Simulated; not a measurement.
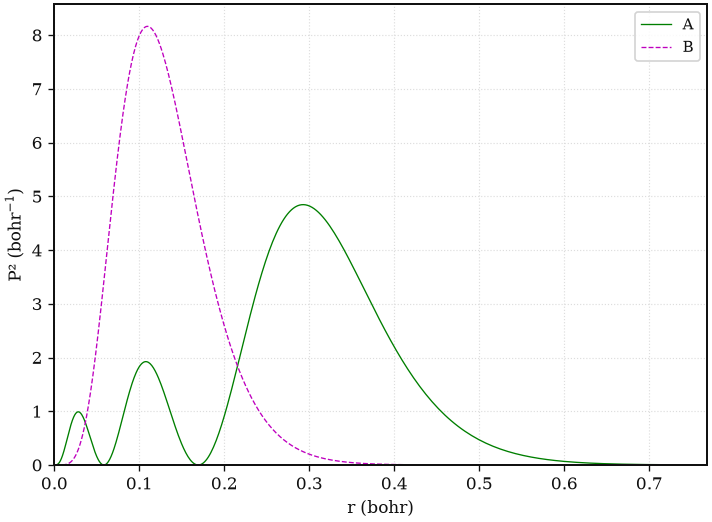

The plutonium ion Pu⁵⁸⁺; electrons: [Kr]. Level of theory: scalar-relativistic Kohn-Sham, BLYP, spin-polarised, spherical densities, finite nucleus. Computed with the in-house radial solver.

The plot shows the radial probability densities P² of 4p and 3d.

Question: Which curve belongs to which orbital?

Answer: A is 4p; B is 3d. 3d: outer maximum at 0.110 bohr, ⟨r⟩ = 0.132 bohr, 0 nodes, eigenvalue −7014 eV; 4p: outer maximum at 0.293 bohr, ⟨r⟩ = 0.295 bohr, 2 nodes, eigenvalue −3896 eV.

Time and hardware: the run behind this took 0.2 s (wall time) on one thread (processor not recorded).
